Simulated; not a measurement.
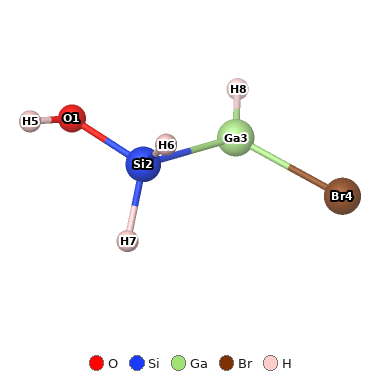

The system is BrGaH₄OSi (SMILES O[SiH2][GaH][Br]) with the probe Cl-; the picture shows it without the atoms that are moved over the map. The probe is moved over a plane parallel to the molecule's main plane, 4.30 Å above it. The first coordinate is: x of the probe's Cl atom; the second: y of the probe's Cl atom. Nothing is relaxed (molecule and probe rigid). The grid has 19 × 15 points. Points are written as (first, second). Energies are in kJ/mol, from the lowest grid point. Computed with RHF/def2-SVPD.

Range: x of the probe's Cl atom from −4.5 to 4.5 Å; y of the probe's Cl atom from −3.5 to 3.5 Å.

Predict the map.

Answer. The lowest grid point is at (0.0 Å, −0.5 Å) [nearest 1 H at 3.91 Å]. No other kind of well shows on this grid. The highest grid point, (−4.5 Å, 2.0 Å), lies 45.9 kJ/mol above the lowest. Fitted over the points near the minimum, the curvatures are about 0.089 and 0.11 eV/Å² along the soft and the stiff direction.

| y of the probe's Cl atom ↓, x of the probe's Cl atom → | −4.0 | −3.0 | −2.0 | −1.0 | 0.0 | 1.0 | 2.0 | 3.0 | 4.0 |
| --- | --- | --- | --- | --- | --- | --- | --- | --- | --- |
| 3.5 | 44.5 | 41.7 | 37.4 | 32.4 | 27.7 | 24.3 | 22.2 | 21.3 | 21.4 |
| 3.0 | 44.6 | 41.4 | 36.3 | 30.4 | 25.3 | 22.0 | 20.0 | 19.3 | 19.7 |
| 2.5 | 44.7 | 40.8 | 34.7 | 27.8 | 22.6 | 19.7 | 18.1 | 17.6 | 18.2 |
| 2.0 | 44.6 | 40.1 | 32.7 | 24.6 | 19.3 | 17.3 | 16.3 | 16.2 | 17.1 |
| 1.5 | 44.3 | 38.9 | 30.0 | 20.6 | 15.4 | 14.6 | 14.7 | 15.2 | 16.5 |
| 1.0 | 43.8 | 37.5 | 26.9 | 16.0 | 10.9 | 11.5 | 13.3 | 14.8 | 16.4 |
| 0.5 | 43.1 | 35.6 | 23.3 | 11.2 | 6.2 | 8.2 | 12.1 | 15.1 | 17.0 |
| 0.0 | 42.1 | 33.6 | 20.0 | 6.9 | 2.2 | 5.7 | 11.5 | 15.9 | 18.2 |
| −0.5 | 41.0 | 31.7 | 17.3 | 4.2 | 0.0 | 4.5 | 11.9 | 17.3 | 19.8 |
| −1.0 | 39.9 | 30.3 | 16.1 | 3.6 | 0.1 | 5.2 | 13.2 | 19.0 | 21.7 |
| −1.5 | 39.0 | 29.6 | 16.5 | 5.4 | 2.4 | 7.5 | 15.3 | 21.0 | 23.6 |
| −2.0 | 38.5 | 29.8 | 18.4 | 9.0 | 6.5 | 10.9 | 17.8 | 23.0 | 25.4 |
| −2.5 | 38.3 | 30.7 | 21.2 | 13.5 | 11.4 | 14.9 | 20.5 | 24.9 | 27.0 |
| −3.0 | 38.3 | 31.9 | 24.3 | 18.2 | 16.5 | 18.9 | 23.2 | 26.7 | 28.5 |
| −3.5 | 38.5 | 33.2 | 27.2 | 22.5 | 21.0 | 22.6 | 25.7 | 28.3 | 29.8 |

The table holds every second grid line.

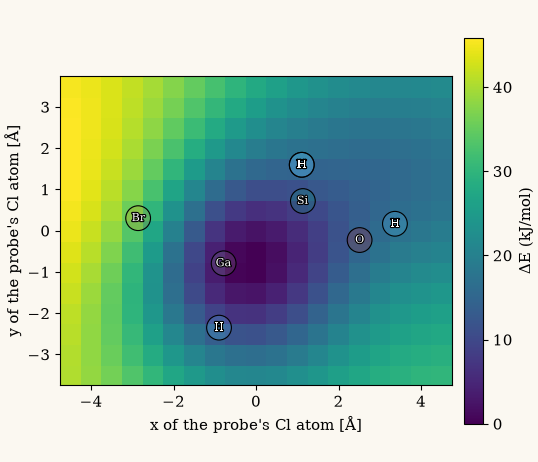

Drawn: one coloured cell a grid point, labelled circles for the molecule's atoms, projected on the plane.

Each point was launched as `dft run input.yaml --threads 1 --pin off --max-ram 2560MiB --backend cpu --events-out ev --progress --plain --runs-dir out`. Time for the 285 points that were run: 25 min on 1 thread of AMD EPYC 9R45 (Zen 5) (shared host).
